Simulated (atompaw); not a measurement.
Pseudopotential generation for Bi

System: bismuth (Bi, Z = 83), core [Xe] 4f14 5d10, reference valence 6s2 6p3, valence charge 5.
Method: PAW (atompaw) potential, LDA (PW92), scalar-relativistic, made with atompaw 4.2.0.5.

### Input
```
Bi 83
LDA-PW scalarrelativistic loggrid 2001 logderivrange -3 5 201
6 6 5 4 0 0
6 1 3
0 0 0
c
c
c
c
c
v
c
c
c
c
v
c
c
c
c
2
2.05 2.05 1.85 1.45
y
-0.45
n
y
0.75
n
y
0.45
y
2.05
n
custom polynom vanderbiltortho sinc
3 1 troulliermartins
1.75
2.05
2.05
2.05
2.05
2.05
```

The lines that ask for output files, and the closing END, are left off the end of the input.

Hardware: 1 CPU thread, shared host.

Launched with:
```bash
atompaw < Bi.input > Bi.log
```

### Log
```
 Completed calculations for Bi (AE)

 Exchange-correlation type: LDA, Perdew-Wang correlation

 Radial integration grid is logarithmic
 r0 =   8.3003918E-05 h =   6.8893252E-03   n =      2001 rmax =   8.0000000E+01

 Scalar relativistic calculation

 AEatom converged in  49 iterations
   nz     =  83.00
   delta  =       1.648414621964E-15

 All Electron Orbital energies:
  n  l      occupancy      energy
  1  0      2.0000000E+00 -6.6603053E+03
  2  0      2.0000000E+00 -1.1967632E+03
  3  0      2.0000000E+00 -2.8885773E+02
  4  0      2.0000000E+00 -6.6243110E+01
  5  0      2.0000000E+00 -1.1614860E+01
  6  0      2.0000000E+00 -1.0847129E+00
  2  1      6.0000000E+00 -1.0239119E+03
  3  1      6.0000000E+00 -2.3949416E+02
  4  1      6.0000000E+00 -5.0069016E+01
  5  1      6.0000000E+00 -7.0529413E+00
  6  1      3.0000000E+00 -3.5048614E-01
  3  2      1.0000000E+01 -1.8989651E+02
  4  2      1.0000000E+01 -3.1596735E+01
  5  2      1.0000000E+01 -1.9983190E+00
  4  3      1.4000000E+01 -1.1241349E+01

 Total energy
   Total                    :   -43038.62236616960581

 ---
 Completed calculations for Bi (SC)

 Exchange-correlation type: LDA, Perdew-Wang correlation

 Radial integration grid is logarithmic
 r0 =   8.3003918E-05 h =   6.8893252E-03   n =      2001 rmax =   8.0000000E+01

 Scalar relativistic calculation

 SCatom converged in   4 iterations
   nz     =  83.00
   delta  =       6.046097301860E-15

 Valence Electron Orbital energies:
  n  l      occupancy      energy
   6  0      2.0000000E+00 -1.0847129E+00
   6  1      3.0000000E+00 -3.5048614E-01

 Total energy
   Total                    :   -43038.62236617747840
   Valence                  :     -773.16114609924580

 PAW parameters:
       lmax =            2
         rc =    2.0621636281293418
        irc =         1470
   rc_shape =    2.0621636281293418
    rc_vloc =    1.8596931041773961
    rc_core =    1.4511889782729523
   Vloc: Norm-conserving Troullier-Martins with l= 3;e=   1.0000E+00
   Projector type: polynomial pseudization + Vanderbilt ortho.
   Sinc^2 compensation charge shape zeroed at rc

 Number of basis functions     6
 No.   n  nodes  l      Energy         Cp coeff         Occ
  1    6    5    0   -0.1084713E+01  0.4344265E+01  0.2000000E+01
  2  999    6    0   -0.4500000E+00  0.4038103E+00  0.0000000E+00
  3    6    4    1   -0.3504861E+00  0.2933168E+03  0.3000000E+01
  4  999    5    1    0.7500000E+00  0.5079469E+02  0.0000000E+00
  5  999    3    2    0.4500000E+00  0.4198333E+01  0.0000000E+00
  6  999    4    2    0.2050000E+01 -0.3223458E+00  0.0000000E+00

 Eigenvalues of overlap operator (in the basis of projectors):
    1       -3.36186080E-01
    2        2.03942059E+00
    3        3.09203819E+01
    4        3.55258626E+01
    5        1.24830639E+02
    6        6.86646647E+03

The overlap operator has at least one negative eigenvalue!
It might be not positive definite...
Program is stopping.
This probably means that your projectors are too similar
or that your PAW basis is incomplete.
Advice: try to change your input parameters (f.i. : reference energies).
```

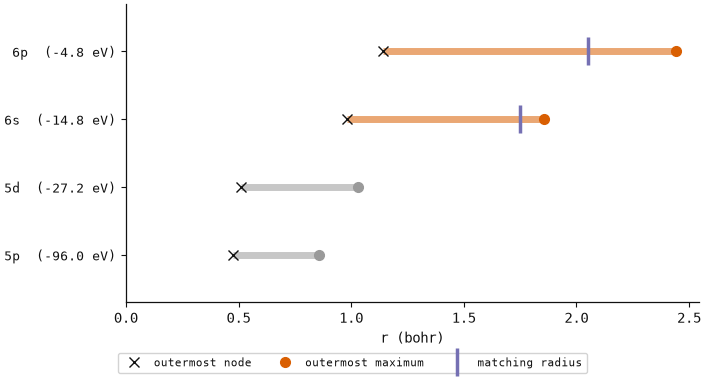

*Outer shells of the all-electron reference atom: each bar runs from the outermost node (or the nucleus) to the outermost maximum of u(r); the tick is the radius chosen for the pseudo-wave. Shells without a tick have no pseudo-wave of their own. Levels, nodes and maxima are from ld1.x, scalar-relativistic.*

- Radii against the shells: 6s: 1.75 bohr, between node and maximum; 6p: 2.05 bohr, between node and maximum.

### Outcome

| quantity | value |
| --- | --- |
| outcome | ended with an error |
| wall time | 26 s |

### Diagnosis

The generator stopped with the message “atompaw: The overlap operator has at least one negative eigenvalue!”. In words: the overlap operator built from these waves and projectors is not positive definite.
